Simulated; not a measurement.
# 96GeO₂–4K₂O (mol %) glass: a cell of the computed structure

A 96GeO₂–4K₂O (mol %) glass at 3.82 g/cm³. 81 atoms were melted at 4000 K with the pair potential of Pedone and co-workers (2006) and cooled to 300 K at 20 K/ps. After that cell and atoms were relaxed with PBE, which took the density from 3.62 to 3.82 g/cm³. The frame is the periodic cell; solids at its faces reach over the edge.

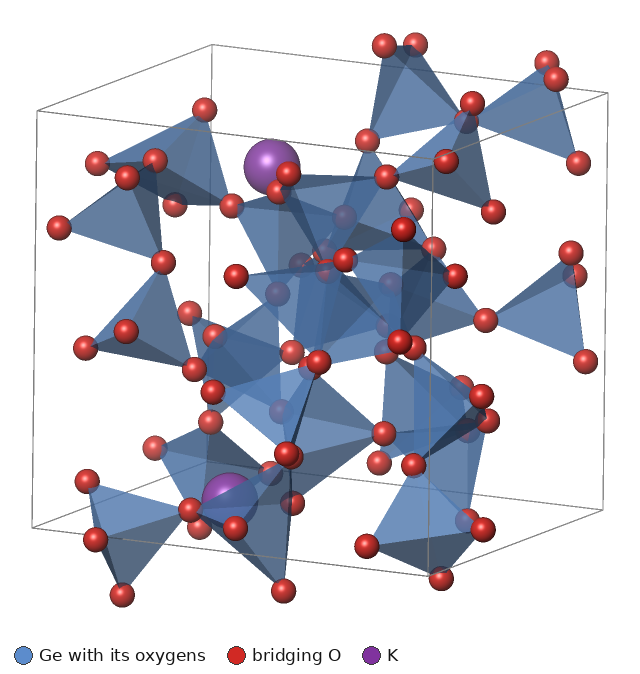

Each solid has a Ge atom inside and that atom's oxygens at its corners. All 53 oxygens bridge: they belong to two or more such atoms. Of the 56 pairs of neighbouring polyhedra, 55 share a corner and 1 an edge.

Measured cost: 8.6 min on 4 threads of Arm Neoverse V1, shared host (cell relaxation, PBE, K2Ge26O53, 81 atoms, k-mesh 1×1×1, cutoff 420 eV).
